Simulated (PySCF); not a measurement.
## Run report: C$_{5}$H$_{4}$O$_{2}$, NMR shielding calculation

System: C$_{5}$H$_{4}$O$_{2}$.
Method: GIAO B97-D/pcSseg-1 NMR shielding, non-relativistic, IEF-PCM chloroform (PySCF 2.14.0).

The geometry comes from this level: GFN2-xTB. It belongs to a series of runs on one base structure; here: solvent chloroform; B97-D/pcSseg-1. Figures and captions count atoms from 1; the log counts them from 0 in places.

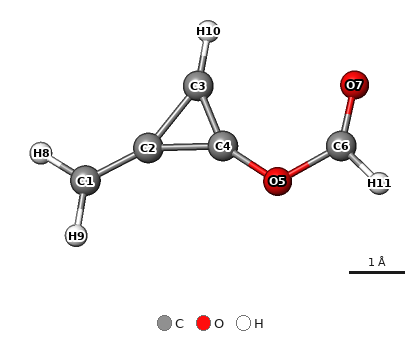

The input geometry (ball-and-stick view, seen at a tilt; atoms are numbered from 1 in the order of the input). Bond lengths as drawn: C–C 1.31 to 1.46 Å, C–H 1.06 to 1.10 Å and C–O 1.19 to 1.35 Å.

Input
```
{"job": {"kind": "nmr", "xc": "B97-D", "basis": "pcSseg-1", "solvent": "chloroform", "pop": false}, "charge": 0, "multiplicity": 1}
C     -2.403553    -0.555573    -0.266436
C     -1.230350    -0.037924     0.001282
C     -0.355290     0.985254     0.570519
C      0.212303    -0.046278    -0.041682
O      1.327089    -0.677269    -0.436283
C      2.515761    -0.125849    -0.129523
O      2.689241     0.888499     0.468804
H     -3.310269    -0.064244     0.038420
H     -2.500707    -1.484587    -0.799552
H     -0.244350     1.900278     1.099197
H      3.305550    -0.779636    -0.530709
```

The first line tells a small driver script what to run in PySCF; the rest is the geometry in Å.

Machine: 1 CPU thread, shared host.

Launch command:
```bash
OMP_NUM_THREADS=1 python <driver script> task.json out
```

Log
```
coarse grid: 10088 points
cycle   1  E = -342.7159127146  dE =  1.376e+00  |g| = 1.019e+00  |ddm| = 3.363e+00
cycle   2  E = -341.8530059728  dE =  8.629e-01  |g| = 2.226e+00  |ddm| = 2.219e+00
cycle   3  E = -342.8760967001  dE = -1.023e+00  |g| = 4.746e-01  |ddm| = 1.769e+00
cycle   4  E = -342.9183274834  dE = -4.223e-02  |g| = 1.579e-01  |ddm| = 4.250e-01
cycle   5  E = -342.9218618688  dE = -3.534e-03  |g| = 6.539e-02  |ddm| = 1.383e-01
cycle   6  E = -342.9227651451  dE = -9.033e-04  |g| = 2.445e-02  |ddm| = 7.158e-02
cycle   7  E = -342.9229165940  dE = -1.514e-04  |g| = 6.272e-03  |ddm| = 2.617e-02
cycle   8  E = -342.9229247213  dE = -8.127e-06  |g| = 2.201e-03  |ddm| = 6.182e-03
final grid: 99944 points
cycle   9  E = -342.9972330655  dE = -8.723e-05  |g| = 7.735e-03  |ddm| = 4.745e-02
cycle  10  E = -342.9972173409  dE =  1.572e-05  |g| = 1.133e-02  |ddm| = 1.401e-02
cycle  11  E = -342.9972444908  dE = -2.715e-05  |g| = 3.843e-03  |ddm| = 9.485e-03
cycle  12  E = -342.9972475007  dE = -3.010e-06  |g| = 4.750e-04  |ddm| = 3.083e-03
cycle  13  E = -342.9972475199  dE = -1.916e-08  |g| = 3.434e-04  |ddm| = 4.767e-04
cycle  14  E = -342.9972475447  dE = -2.479e-08  |g| = 5.799e-05  |ddm| = 3.172e-04
cycle  15  E = -342.9972475453  dE = -6.359e-10  |g| = 2.980e-05  |ddm| = 6.875e-05
```

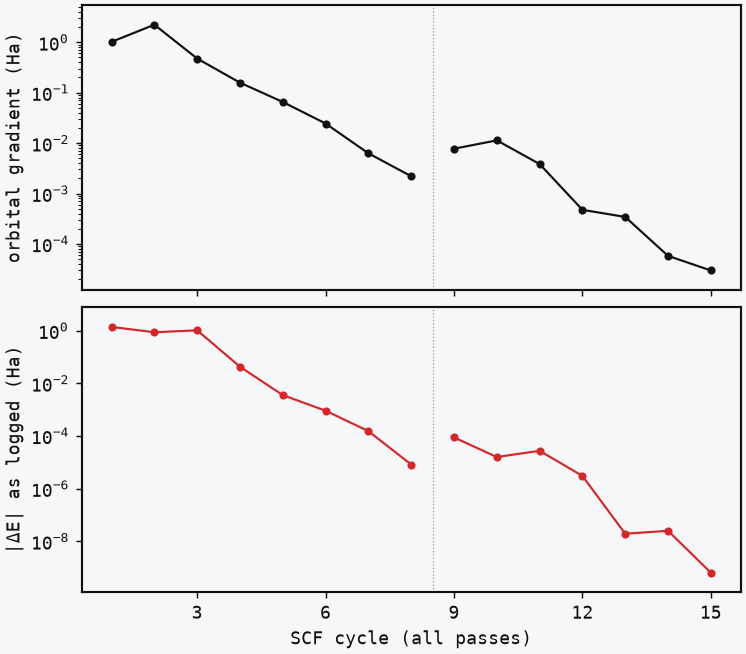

Convergence of the self-consistent field: orbital gradient and size of the energy change against the SCF cycle. The dotted line marks the change from a coarse to the final integration grid. The first 8 cycles use a coarse grid, the final grid takes over at cycle 9, and the field converges after 15 cycles in all.

```
converged SCF energy = -342.9972475453

GIAO shielding tensors (ppm)
atom      isotropic    diamagn.    paramagn.     s11        s22        s33       span
  0 C      125.046     257.968    -132.921     61.087    138.933    175.119    114.032
  1 C       63.399     256.278    -192.878    -52.710     55.012    187.897    240.607
  2 C       70.387     254.790    -184.404    -16.437     58.722    168.875    185.312
  3 C       35.272     253.737    -218.464    -63.060     48.583    120.294    183.354
  4 O       82.440     399.447    -317.007   -111.733    106.046    253.008    364.740
  5 C       25.262     243.337    -218.075    -75.507     65.360     85.934    161.441
  6 O     -101.367     401.628    -502.995   -374.492   -214.738    285.130    659.622
  7 H       28.116      29.394      -1.277     25.348     27.094     31.907      6.558
  8 H       28.039      31.773      -3.734     25.206     27.146     31.765      6.560
  9 H       24.954      33.903      -8.949     24.115     24.144     26.602      2.487
 10 H       23.466      25.311      -1.845     18.801     23.538     28.058      9.257
```

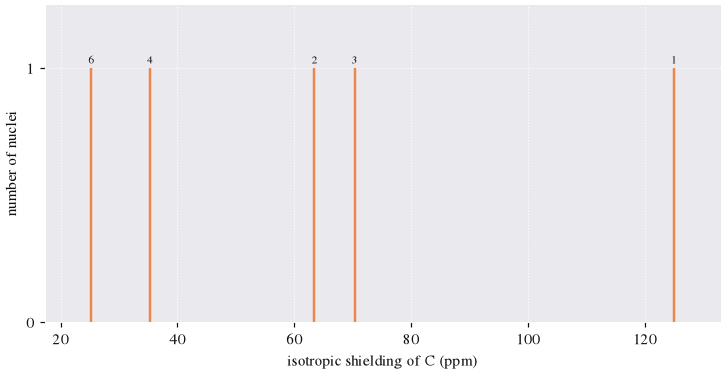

Isotropic shieldings of the carbon nuclei in this fixed geometry, labelled by atom number; shielding grows to the right, so chemical shift grows to the left. The least shielded is C6 (25.3 ppm), the most shielded C1 (125.0 ppm).

Key numbers

| quantity | value |
| --- | --- |
| outcome | converged |
| total energy | −342.997248 hartree |
| HOMO | −5.16 eV |
| LUMO | −2.10 eV |
| dipole moment | 1.55 D |
| isotropic shielding, C | 25.3 to 125.0 ppm |
| isotropic shielding, O | −101.4 to 82.4 ppm |
| isotropic shielding, H | 23.5 to 28.1 ppm |
| wall time | 11 s |
| peak memory | 0.64 GiB |

Notes

Settings chosen away from the usual ones: solvent chloroform; B97-D/pcSseg-1.

Hardware used: one thread of Intel Xeon Platinum 8488C. The machine was shared with other jobs.
